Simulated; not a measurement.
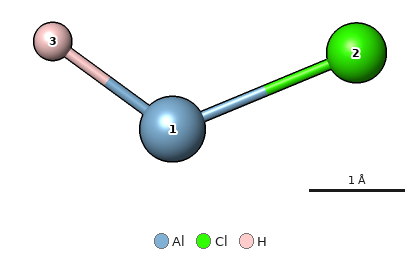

The structure as given in the input (ball-and-stick view, seen on its broad side; atoms are numbered from 1 in the order of the input). Sticks mark near contacts. Bond lengths as drawn: Al–Cl 2.10 Å and Al–H 1.56 Å.

# Geometry relaxation, with input and output: AlHCl

AlHCl, multiplicity 2, computed with wB97X-V/def2-SVP, UKS.

Figures and captions count atoms from 1; the log counts them from 0 in places.

## Input file
```yaml
crystal:
  periodic: [false, false, false]
  atoms:
    - {symbol: Al, position_ang: [0.103400, -1.519700, -0.426600]}
    - {symbol: Cl, position_ang: [-1.829000, -2.007800, 0.224400]}
    - {symbol: H, position_ang: [1.038000, -2.593300, -1.072900]}
basis:
  gaussian:
    orbitals: def2-SVP
magnetization:
  spin_polarized: true
  initial_magnetization: 1
hamiltonian:
  xc: {name: wB97X-V}
relax: {}
```

Hardware: 1 thread of Arm Neoverse V2, 24 GiB of memory available, shared host.

Command:
```bash
dft run molecule.yaml --threads 1 --pin off --max-ram 3480MiB --events-out events.jsonl --progress --plain --runs-dir runs
```

## The program's output
```
The last accepted step is kept in runs//last_step.txt (removed where the run ends without a failure and the disk answers)
Functional definition: wB97X-V
  name "wB97X-V"
  parameter omega = 0.3/bohr
  parameter cx = 0.167
  parameter cx1 = 0.603
  parameter cx2 = 1.194
  parameter css0 = 0.556
  parameter css1 = -0.257
  parameter cos0 = 1.219
  parameter cos1 = -1.850
  parameter b = 6.0
  parameter c = 0.01
  exchange = spin_sum(e_x_unif_sr(omega)*poly(b97_u_x, 1 - cx, cx1, cx2)) + cx*exact_x_sr(omega) + exact_x_lr(omega)
  correlation = spin_sum(e_c_pw_same_spin*poly(b97_u_same, css0, css1))
      + integral(e_c_pw_opposite_spin*poly(b97_u_opposite, cos0, cos1)) + vv10(b, c)
396 factors; integrals over basis functions are off by at most 1.4e-4 eV
138 factors; integrals over basis functions are off by at most 1.5e-6 eV
mean field evaluation 1: about -19126.3142 eV, gradient 9.1e0 eV
mean field evaluation 2: about -19126.8585 eV, gradient 5.6e0 eV
mean field evaluation 4: about -19127.0500 eV, gradient 3.1e-1 eV
mean field evaluation 8: about -19127.0561 eV, gradient 9.3e-3 eV
mean field evaluation 16: about -19127.0561 eV, gradient 2.1e-5 eV
mean field -19127.05612266 eV, -702.9063477235 hartree, gradient 2.1e-5 eV, S^2 0.752352; 0 other end points of the search recorded, 0 dependent functions left out
the calculation of the forces begins
reference -19127.05612239 eV, -702.9063477134 hartree; 16, 15 occupied and 25, 26 virtual orbitals, 396 factors
relax step   1: F+E_penalty+E_count = -19127.05612266 eV  Δ(F+E_penalty+E_count) = +0.000e0 eV  max|allowed force component| = 6.631e-1 eV/Å  Δτ_max = 0.0000 Å  (28 SCF iters, accepted)
these checks for a lower state are left out or cut short: starts, cluster_reference, orbital_swaps, neighbouring_geometries, increment
396 factors; integrals over basis functions are off by at most 1.3e-4 eV
138 factors; integrals over basis functions are off by at most 1.5e-6 eV
mean field -19127.08017217 eV, -702.9072315268 hartree, gradient 6.0e-5 eV, S^2 0.752801; 0 other end points of the search recorded, 0 dependent functions left out
the calculation of the forces begins
reference -19127.08017182 eV, -702.9072315139 hartree; 16, 15 occupied and 25, 26 virtual orbitals, 396 factors
relax step   2: F+E_penalty+E_count = -19127.08017217 eV  Δ(F+E_penalty+E_count) = -2.405e-2 eV  max|allowed force component| = 6.634e-2 eV/Å  Δτ_max = 0.0609 Å  (27 SCF iters, accepted)
these checks for a lower state are left out or cut short: starts, cluster_reference, orbital_swaps, neighbouring_geometries, increment
396 factors; integrals over basis functions are off by at most 1.3e-4 eV
138 factors; integrals over basis functions are off by at most 1.6e-6 eV
mean field -19127.08074221 eV, -702.9072524754 hartree, gradient 7.8e-6 eV, S^2 0.752847; 0 other end points of the search recorded, 0 dependent functions left out
the calculation of the forces begins
reference -19127.08074186 eV, -702.9072524624 hartree; 16, 15 occupied and 25, 26 virtual orbitals, 396 factors
relax step   3: F+E_penalty+E_count = -19127.08074221 eV  Δ(F+E_penalty+E_count) = -5.700e-4 eV  max|allowed force component| = 3.806e-3 eV/Å  Δτ_max = 0.0123 Å  (26 SCF iters, accepted)
396 factors; integrals over basis functions are off by at most 1.3e-4 eV
138 factors; integrals over basis functions are off by at most 1.6e-6 eV
mean field evaluation 32: about -19127.0807 eV, gradient 7.8e-6 eV
```

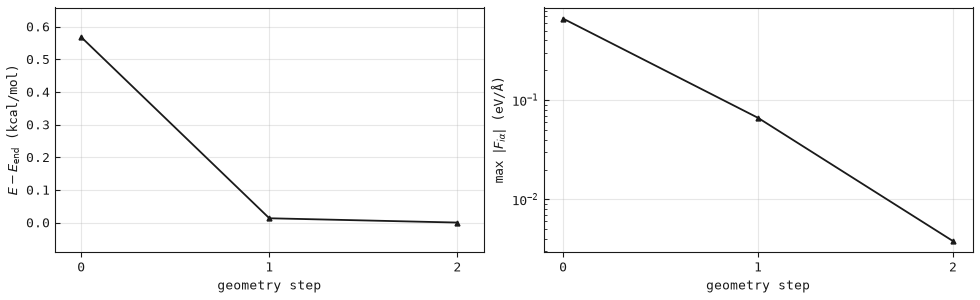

Progress of the relaxation, step by step (the first geometry is step 0 here and step 1 in the log).

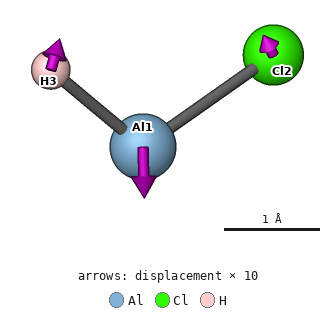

The starting structure with the displacements as pink arrows, magnified 10 times (ball-and-stick view, seen at a tilt). The two geometries are laid on each other by the best rigid fit. The energy falls by 0.57 kcal/mol in 2 geometry steps. Largest force component: 0.66 eV/Å at the start, 0.0038 eV/Å at the end. Al1 moves most after the best rigid fit: 0.055 Å. Largest moves by element: Al 0.055 Å, H 0.036 Å, Cl 0.027 Å. Distances before and after: Al1–H3 1.563 → 1.603 Å, Al1–Cl2 2.097 → 2.117 Å. Among the angles that change: Cl2–Al1–H3 121.3° → 116.3°. (Atoms are counted from 1 in the order of the input.)

```
mean field -19127.08074221 eV, -702.9072524754 hartree, gradient 7.8e-6 eV, S^2 0.752847; 1 other end points of the search recorded, 0 dependent functions left out
the calculation of the forces begins
reference -19127.08074186 eV, -702.9072524624 hartree; 16, 15 occupied and 25, 26 virtual orbitals, 396 factors
Total energy: -19127.08074186 eV, -702.9072524624 hartree
Atom 0 at     0.117771    -1.466844    -0.418984 Å, force    -0.000437     0.003806     0.001139 eV/Å
Atom 1 at    -1.821823    -2.031413     0.215547 Å, force     0.003042    -0.001660    -0.001639 eV/Å
Atom 2 at     1.016452    -2.622543    -1.071664 Å, force    -0.002604    -0.002146     0.000501 eV/Å
Dipole moment:     0.278513     0.166167    -0.069578 e Å
```

## Trajectory as extended XYZ (Å, eV, eV/Å), 3 frames, from step=1 to step=3
```
3
Properties=species:S:1:pos:R:3:forces:R:3 step=1 energy=-19127.05612
Al    0.1034   -1.5197   -0.4266    0.0803   0.6631   0.1356
Cl   -1.8290   -2.0078    0.2244   -0.2820  -0.1886   0.0653
H     1.0380   -2.5933   -1.0729    0.2018  -0.4745  -0.2009
3
Properties=species:S:1:pos:R:3:forces:R:3 step=2 energy=-19127.08017
Al    0.1216   -1.4620   -0.4193   -0.0314   0.0397   0.0226
Cl   -1.8143   -2.0360    0.2114   -0.0350   0.0078   0.0160
H     1.0051   -2.6227   -1.0671    0.0663  -0.0474  -0.0386
3
Properties=species:S:1:pos:R:3:forces:R:3 step=3 energy=-19127.08074
Al    0.1178   -1.4668   -0.4190   -0.0004   0.0038   0.0011
Cl   -1.8218   -2.0314    0.2155    0.0030  -0.0017  -0.0016
H     1.0165   -2.6225   -1.0717   -0.0026  -0.0021   0.0005
```

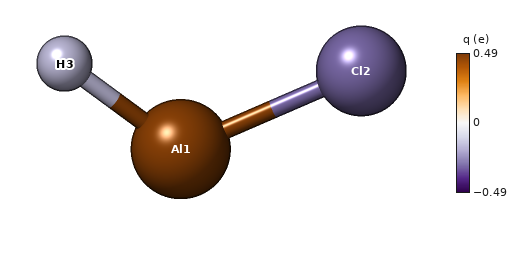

Mulliken charges, as the colour of each atom (ball-and-stick view, seen at a tilt; atoms are numbered from 1 in the order of the input). By element: Al +0.46, Cl −0.31 and H −0.16 e.

## Results in brief

```json
{"quantity": "outcome", "value": "converged"}
{"quantity": "total energy", "value": "−702.907252 hartree"}
{"quantity": "basis functions", "value": "41"}
{"quantity": "largest force", "value": "0.004 eV/Å"}
{"quantity": "⟨S²⟩", "value": "0.753"}
{"quantity": "SCF solution under orbital rotations", "value": "stable"}
{"quantity": "dipole moment", "value": "1.59 D"}
{"quantity": "wall time", "value": "15 s"}
{"quantity": "peak memory", "value": "0.16 GiB"}
```
